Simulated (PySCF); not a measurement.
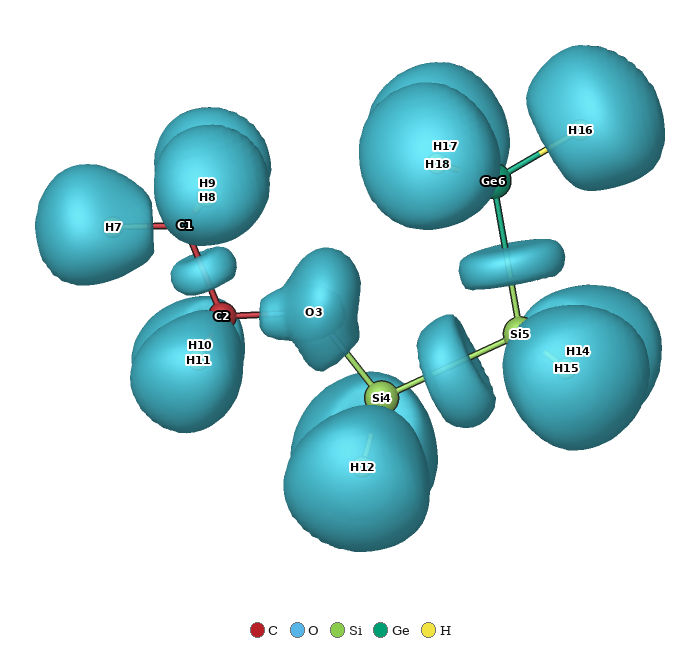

*C$_{2}$H$_{12}$GeOSi$_{2}$ (SMILES CCO[SiH2][SiH2][GeH3]). Isosurface of the ELF at 0.75 (cyan), seen across its widest extent. Only the valence region is drawn (cores and ρ < 0.01 e/Å³ removed).*

Geometry: PBE0-D3(BJ)/def2-SVP.

Level of theory: PySCF 2.14.0, B3LYP/def2-SVPD, SCF density, gas phase.

Input file:

```
{"job": {"kind": "uv", "xc": "B3LYP", "basis": "def2-SVPD", "ip": true}, "charge": 0, "multiplicity": 1}
C     -2.350152     1.416469    -0.412026
C     -2.073559    -0.058783    -0.247706
O     -0.681412    -0.275192    -0.253599
Si     0.058536    -1.770832    -0.133825
Si     2.335570    -1.210150    -0.140337
Ge     2.398417     1.151372    -0.466862
H     -3.432546     1.614236    -0.400045
H     -1.880716     1.987110     0.403082
H     -1.937751     1.780597    -1.364761
H     -2.553269    -0.630877    -1.065965
H     -2.512105    -0.428298     0.699735
H     -0.373266    -2.472108     1.119770
H     -0.330937    -2.644445    -1.289132
H      3.069576    -1.913838    -1.239104
H      2.986980    -1.570877     1.158608
H      3.857041     1.651735    -0.523560
H      1.706362     1.521844    -1.789704
H      1.685831     1.863650     0.695013
```

Run with:

```sh
OMP_NUM_THREADS=1 python probes_run.py task.json out
```

Identify the bonds, lone pairs and shells in this picture.

The surface consists of one region between bonded C–C atoms (shared pairs), one region between bonded Ge–Si atoms (shared pairs), one region between bonded Si–Si atoms (shared pairs), twelve regions around hydrogen nuclei and one region on O in which the atom's valence shell and bonds are merged. Profiles from the grid: C–O (1.41 Å): the ELF peaks at about 0.90 between the atoms (a polar covalent bond). C–C (1.51 Å): the ELF peaks at about 0.95 between the atoms: a shared electron pair.

Timing: the TDDFT B3LYP/def2-SVPD run behind this (18 atoms in its input) took 6.4 min of wall time on one thread of Arm Neoverse V1, with a peak memory of 1.2 GiB. The host was shared with other jobs, which can slow a run.
